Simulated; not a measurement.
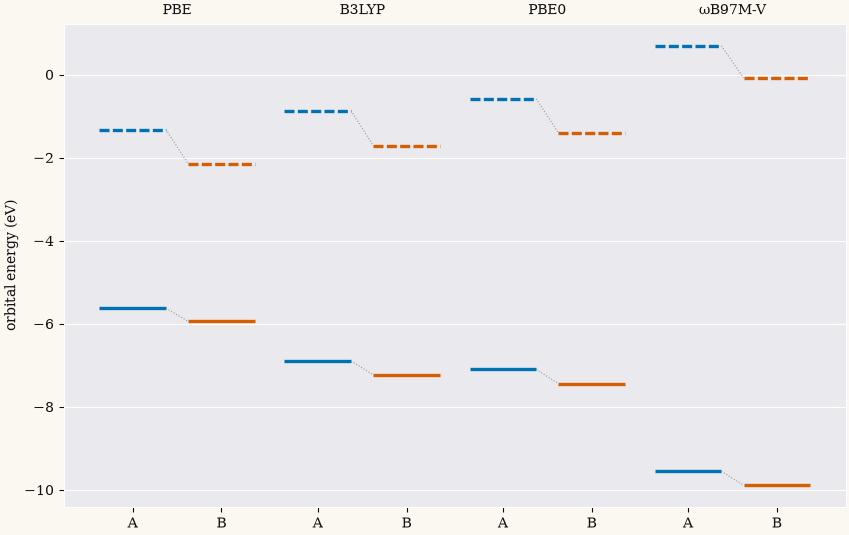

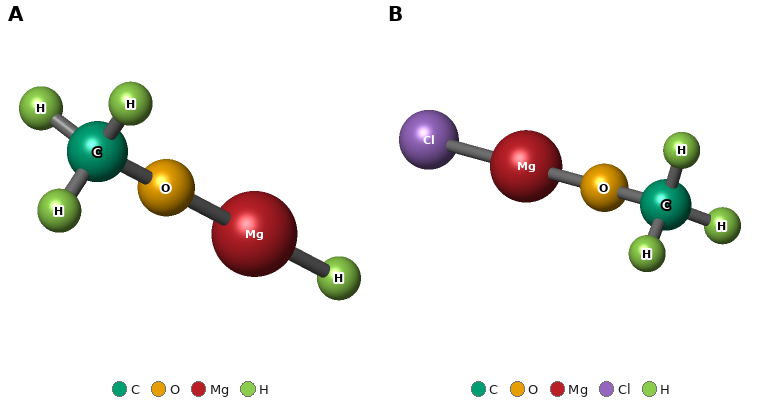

One change: A, CH₄MgO (SMILES C[O][MgH]), becomes B, CH₃ClMgO (SMILES C[O][Mg][Cl]). H on Mg is replaced by Cl. HOMO (solid) and LUMO (dashed) computed in def2-TZVPP at PBE0-D4/def2-TZVP geometries, both minima by their frequencies, gas phase. Empty levels above zero depend strongly on the basis.

Q: What does the change do to HOMO and LUMO?

A: PBE: the HOMO falls by 0.32 eV, the LUMO falls by 0.82 eV, and the separation goes from 4.30 to 3.80 eV. B3LYP: the HOMO falls by 0.34 eV, the LUMO falls by 0.84 eV, and the separation goes from 6.02 to 5.52 eV. PBE0: the HOMO falls by 0.34 eV, the LUMO falls by 0.82 eV, and the separation goes from 6.52 to 6.04 eV. ωB97M-V: the HOMO falls by 0.34 eV, the LUMO falls by 0.77 eV, and the separation goes from 10.25 to 9.81 eV.

Q: Do the functionals agree on the effect?

A: They agree on the direction for both levels; the HOMO shift lies between −0.34 and −0.32 eV and the LUMO shift between −0.84 and −0.77 eV, while the separations themselves differ by up to 6.0 eV between functionals.

Known limits of this run: one conformer of each flexible molecule.
